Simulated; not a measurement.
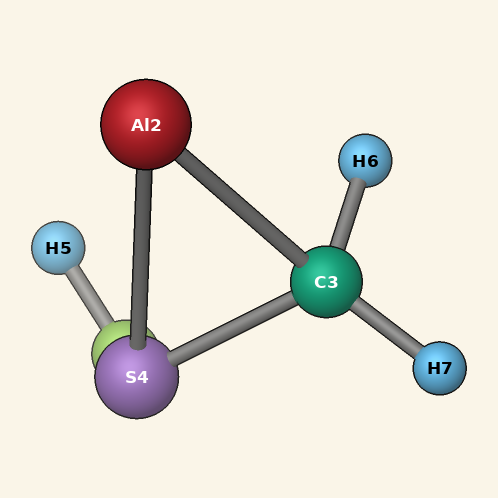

O1 lies behind S4. The molecule seen nearly along the S4–O1 bond, S4 in front. Depth is shown by fading: the farther an atom, the more it takes the colour of the background. Computed geometry: PBE-D4/def2-SVP optimisation. No frequency run is at hand to confirm it as a minimum.

Q: What is the torsion angle Al2–S4–O1–H5? The sign is positive where the front bond must turn clockwise to cover the back bond.

A: −32°, synclinal (gauche).

Run time: the calculation behind this (7 atoms in its input) needed 11 s of wall time on 2 threads of Intel Xeon 6975P-C. The host was shared with other jobs. The program was a development build.
